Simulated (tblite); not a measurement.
## Saddle-point search, with input and output: C₅H₇BF₂Si

C₅H₇BF₂Si, SMILES F[C@@H]1C=CB[Si@H](F)C=C1, computed with GFN2-xTB saddle search (eigenvector following) and harmonic vibrations, gas phase (tblite 0.8.0).

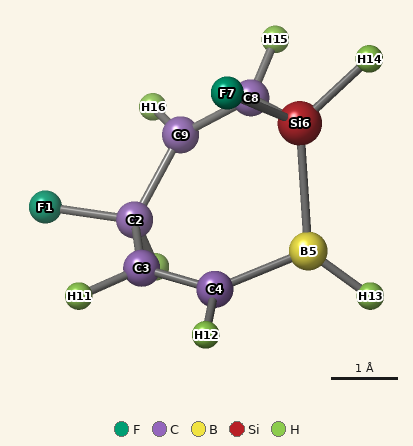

Fig. 1: The starting structure (ball-and-stick view, seen at a tilt; atoms are numbered from 1 in the order of the input).

## Input
```
{"job": {"xc": "GFN2-xTB", "basis": "xTB", "kind": "saddle"}, "charge": 0, "multiplicity": 1}
F      0.484540    -2.790723     0.283698
C      0.381572    -1.531270    -0.302171
C      1.435679    -0.658334     0.319620
C      1.640224     0.645471     0.114134
B      0.698563     1.719221    -0.449945
Si    -1.014380     1.574068     0.462920
F     -0.784806     1.301023     2.052698
C     -1.706200    -0.028521    -0.266767
C     -1.083633    -1.196541    -0.364766
H      0.691022    -1.704904    -1.354801
H      2.168544    -1.254495     0.850559
H      2.569896     1.037683     0.521951
H      1.040266     2.466047    -1.280164
H     -2.103684     2.550530     0.527208
H     -2.771868    -0.047338    -0.462201
H     -1.645735    -2.081920    -0.651974
```

The first line tells a small driver script what to run in tblite; the rest is the geometry in Å.

Launched with:
```bash
OMP_NUM_THREADS=1 python <driver script> task.json out
```

## The program's output
```
step      E/eV     max force
  0    -725.73220   0.4667
  1    -725.76946   0.2746
  2    -725.78217   0.1369
  3    -725.78834   0.2060
  4    -725.79118   0.2379
  5    -725.78880   0.5227
  6    -725.79527   0.0736
  7    -725.79743   0.0729
  8    -725.79740   0.1023
  9    -725.79700   0.1154
 10    -725.79563   0.1443
 11    -725.79675   0.1047
 12    -725.79478   0.1614
 13    -725.79756   0.1226
 14    -725.79916   0.2062
 15    -725.79618   0.1308
 16    -725.79933   0.0921
 17    -725.80334   0.0923
 18    -725.81001   0.1157
 19    -725.81785   0.1348
 20    -725.82605   0.1397
 21    -725.83247   0.1163
 22    -725.83986   0.1599
 23    -725.84669   0.1687
 24    -725.85074   0.1462
 25    -725.85058   0.1284
 26    -725.84885   0.0930
 27    -725.84228   0.0980
 28    -725.83482   0.0777
 29    -725.82750   0.1419
 30    -725.83152   0.0776
 31    -725.82575   0.0370
 32    -725.81863   0.0615
 33    -725.81058   0.0471
 34    -725.80109   0.1246
 35    -725.80618   0.0367
 36    -725.80208   0.0375
 37    -725.79642   0.0520
 38    -725.79051   0.0426
 39    -725.78295   0.0773
 40    -725.77502   0.0561
 41    -725.76703   0.0754
 42    -725.75648   0.1299
 43    -725.76506   0.0317
 44    -725.75945   0.0448
 45    -725.75402   0.0532
 46    -725.74878   0.0399
 47    -725.74147   0.0751
 48    -725.74608   0.0325
 49    -725.74211   0.0390
 50    -725.73812   0.0402
 51    -725.73449   0.0330
 52    -725.72938   0.0522
 53    -725.72435   0.0539
 54    -725.71996   0.0674
 55    -725.71558   0.0361
 56    -725.71140   0.0616
 57    -725.70730   0.1032
 58    -725.70435   0.0945
 59    -725.70195   0.1835
 60    -725.70351   0.0337
 61    -725.70319   0.0247
 62    -725.70311   0.0269
 63    -725.70313   0.0014
lowest wavenumbers (cm-1): -53.2 70.8 109.7 140.9 220.2 233.8
```

## Trajectory as extended XYZ (Å, eV, eV/Å), 7 of the 12 frames kept, from step=0 to step=63
```
16
Properties=species:S:1:pos:R:3:forces:R:3 step=0 energy=-725.73220
F     0.4845   -2.7907    0.2837    0.0030   0.0170   0.0060
C     0.3816   -1.5313   -0.3022   -0.0040  -0.0120   0.0000
C     1.4357   -0.6583    0.3196    0.0000  -0.0050  -0.0160
C     1.6402    0.6455    0.1141    0.0060  -0.0050  -0.0070
B     0.6986    1.7192   -0.4499    0.0680  -0.0860   0.1440
Si   -1.0144    1.5741    0.4629   -0.0580   0.1680  -0.2760
F    -0.7848    1.3010    2.0527   -0.0070  -0.0050   0.0130
C    -1.7062   -0.0285   -0.2668   -0.1340  -0.1290   0.4280
C    -1.0836   -1.1965   -0.3648    0.1100   0.0850  -0.2700
H     0.6910   -1.7049   -1.3548   -0.0030   0.0060   0.0150
H     2.1685   -1.2545    0.8506    0.0090   0.0060  -0.0190
H     2.5699    1.0377    0.5220    0.0070  -0.0140   0.0080
H     1.0403    2.4660   -1.2802    0.0070  -0.0010  -0.0020
H    -2.1037    2.5505    0.5272    0.0080  -0.0130  -0.0150
H    -2.7719   -0.0473   -0.4622   -0.0110  -0.0130  -0.0060
H    -1.6457   -2.0819   -0.6520   -0.0010   0.0020  -0.0050
16
Properties=species:S:1:pos:R:3:forces:R:3 step=11 energy=-725.79675
F     0.6664   -2.7843   -0.3955   -0.0020   0.0320  -0.0270
C     0.4485   -1.4172   -0.5143    0.0010  -0.0120  -0.0140
C     1.4249   -0.7080    0.3849   -0.0010  -0.0170  -0.0130
C     1.6274    0.6040    0.3267    0.0110   0.0080  -0.0020
B     0.7280    1.5471   -0.5020    0.0280   0.0280  -0.0290
Si   -0.9970    1.6425    0.3908   -0.0030   0.0020  -0.0190
F    -0.7943    1.6629    2.0109   -0.0250   0.0240  -0.0200
C    -1.6900   -0.0781   -0.0121   -0.0100  -0.0100   0.0110
C    -1.0291   -1.1872   -0.3203    0.0010  -0.0180   0.0110
H     0.6922   -1.1844   -1.5680   -0.0220   0.0060   0.0220
H     1.9896   -1.3628    1.0324   -0.0030  -0.0080  -0.0210
H     2.3627    1.0319    0.9995    0.0000  -0.0240  -0.0150
H     0.9906    1.8762   -1.5955    0.0240   0.0280   0.0980
H    -2.0685    2.6290    0.2552   -0.0020  -0.0080  -0.0470
H    -2.7695   -0.1699    0.0220    0.0040  -0.0140   0.0310
H    -1.5819   -2.1018   -0.5147    0.0000  -0.0140   0.0350
16
Properties=species:S:1:pos:R:3:forces:R:3 step=22 energy=-725.83986
F     0.6483   -2.8075   -0.3647    0.0020   0.0150  -0.0240
C     0.4211   -1.4436   -0.5051    0.0060  -0.0030  -0.0070
C     1.4221   -0.7216    0.3582   -0.0020  -0.0240  -0.0120
C     1.6363    0.5896    0.3010    0.0190   0.0330  -0.0040
B     0.7600    1.6067   -0.4562    0.0430   0.0390  -0.0860
Si   -1.0186    1.6223    0.3457    0.0070   0.0050  -0.0260
F    -0.8641    1.7038    1.9701   -0.0200   0.0220  -0.0160
C    -1.7143   -0.1055    0.0003    0.0000  -0.0110   0.0110
C    -1.0529   -1.2199   -0.2868   -0.0050  -0.0060   0.0130
H     0.6433   -1.2348   -1.5680   -0.0150   0.0120   0.0090
H     2.0312   -1.3826    0.9589   -0.0090  -0.0040  -0.0170
H     2.4378    0.9867    0.9178   -0.0130  -0.0250  -0.0180
H     1.1303    2.1503   -1.4295   -0.0110  -0.0220   0.1580
H    -2.0862    2.6029    0.1400   -0.0030  -0.0070  -0.0410
H    -2.7921   -0.2032    0.0615    0.0000  -0.0110   0.0290
H    -1.6023   -2.1437   -0.4430    0.0010  -0.0120   0.0310
16
Properties=species:S:1:pos:R:3:forces:R:3 step=34 energy=-725.80109
F     0.4810   -2.8086    0.2238    0.0020   0.0980  -0.0770
C     0.3844   -1.5385   -0.3552    0.0110  -0.0450  -0.0380
C     1.4596   -0.6948    0.2693   -0.0040  -0.0350  -0.0050
C     1.6665    0.6188    0.1422    0.0080   0.0050   0.0110
B     0.7341    1.7214   -0.3698    0.0110  -0.0110   0.0100
Si   -1.0486    1.6032    0.4101   -0.0040  -0.0080  -0.0090
F    -0.9126    1.5318    2.0360   -0.0070   0.0170  -0.0080
C    -1.7399   -0.0757   -0.1218   -0.0120  -0.0010   0.0100
C    -1.0822   -1.2003   -0.3717    0.0260  -0.0370   0.0050
H     0.6807   -1.7098   -1.4134   -0.0280   0.0270   0.0710
H     2.2125   -1.3203    0.7364   -0.0170  -0.0020  -0.0020
H     2.6181    0.9710    0.5372   -0.0240  -0.0100   0.0070
H     1.1343    2.5353   -1.1083    0.0130   0.0030  -0.0030
H    -2.1277    2.5863    0.2866   -0.0030   0.0020  -0.0240
H    -2.8160   -0.1323   -0.2462    0.0190  -0.0050   0.0260
H    -1.6443   -2.0877   -0.6551    0.0090   0.0020   0.0250
16
Properties=species:S:1:pos:R:3:forces:R:3 step=40 energy=-725.77502
F     0.4163   -2.7552    0.3896    0.0030  -0.0100  -0.0250
C     0.3795   -1.5453   -0.3070   -0.0190   0.0040  -0.0170
C     1.4625   -0.6798    0.2683   -0.0020   0.0230  -0.0040
C     1.6616    0.6316    0.1097   -0.0080  -0.0200   0.0060
B     0.7094    1.7246   -0.3832   -0.0070   0.0110  -0.0030
Si   -1.0428    1.5923    0.4602   -0.0140   0.0030   0.0180
F    -0.8602    1.4152    2.0741   -0.0130   0.0240  -0.0490
C    -1.7324   -0.0524   -0.1750   -0.0200   0.0070   0.0120
C    -1.0746   -1.1772   -0.4242    0.0040  -0.0180   0.0040
H     0.7123   -1.8226   -1.3286   -0.0040   0.0140  -0.0200
H     2.2306   -1.2939    0.7245    0.0080  -0.0100   0.0090
H     2.6234    0.9937    0.4668    0.0090  -0.0030   0.0180
H     1.0724    2.5208   -1.1605    0.0040  -0.0060   0.0160
H    -2.1284    2.5772    0.4323    0.0210  -0.0200  -0.0220
H    -2.7980   -0.0834   -0.3759    0.0260  -0.0040   0.0300
H    -1.6315   -2.0457   -0.7712    0.0120   0.0060   0.0260
16
Properties=species:S:1:pos:R:3:forces:R:3 step=51 energy=-725.73449
F     0.2768   -2.5979    0.7109    0.0110  -0.0030  -0.0310
C     0.3646   -1.5617   -0.2265    0.0010  -0.0070  -0.0070
C     1.4847   -0.6668    0.2191   -0.0020  -0.0040   0.0030
C     1.6626    0.6451    0.0420    0.0010   0.0000   0.0050
B     0.6721    1.7420   -0.3593    0.0040  -0.0010   0.0000
Si   -1.0431    1.5650    0.5435   -0.0010   0.0010  -0.0060
F    -0.8435    1.2532    2.1306   -0.0030   0.0140  -0.0060
C    -1.7096   -0.0189   -0.2539   -0.0040  -0.0020   0.0060
C    -1.0503   -1.1395   -0.5166    0.0010  -0.0070   0.0070
H     0.7340   -2.0701   -1.1409   -0.0050   0.0200  -0.0060
H     2.2955   -1.2707    0.6144   -0.0040  -0.0010   0.0060
H     2.6548    1.0065    0.3079   -0.0020  -0.0020   0.0110
H     0.9804    2.5540   -1.1434    0.0080   0.0000   0.0020
H    -2.1417    2.5305    0.6073    0.0010   0.0040  -0.0150
H    -2.7474   -0.0022   -0.5660   -0.0020  -0.0060   0.0160
H    -1.5898   -1.9686   -0.9691   -0.0020  -0.0040   0.0160
16
Properties=species:S:1:pos:R:3:forces:R:3 step=63 energy=-725.70313
F     0.0961   -2.2352    1.0903    0.0000   0.0000   0.0010
C     0.3405   -1.5707   -0.1192    0.0010   0.0000  -0.0010
C     1.5285   -0.6756    0.1146    0.0000   0.0000   0.0000
C     1.6643    0.6437   -0.0372    0.0000   0.0000   0.0000
B     0.6207    1.7357   -0.3021    0.0000   0.0000   0.0000
Si   -1.0490    1.5021    0.6648    0.0000   0.0000   0.0000
F    -0.8590    1.0489    2.2137    0.0000   0.0000   0.0000
C    -1.6628    0.0161   -0.3459    0.0000   0.0000   0.0000
C    -0.9922   -1.0908   -0.6367    0.0000   0.0000   0.0000
H     0.6846   -2.3732   -0.7958    0.0000  -0.0010   0.0000
H     2.3899   -1.2719    0.3979    0.0000   0.0000   0.0000
H     2.6787    1.0119    0.1090    0.0000   0.0000   0.0000
H     0.8419    2.5561   -1.1078    0.0000   0.0000   0.0000
H    -2.1657    2.4382    0.8010    0.0000   0.0000   0.0000
H    -2.6433    0.1121   -0.7964    0.0000   0.0000   0.0000
H    -1.4731   -1.8474   -1.2502    0.0000   0.0000   0.0000
```

## Key numbers

- outcome: converged
- total energy: −725.7031 eV
- point group: C1
- hardware: 1 CPU thread, shared host
- wall time: 25 s
- peak memory: 0.2 GiB

Hardware used: one thread of AMD EPYC. The machine was shared with other jobs.
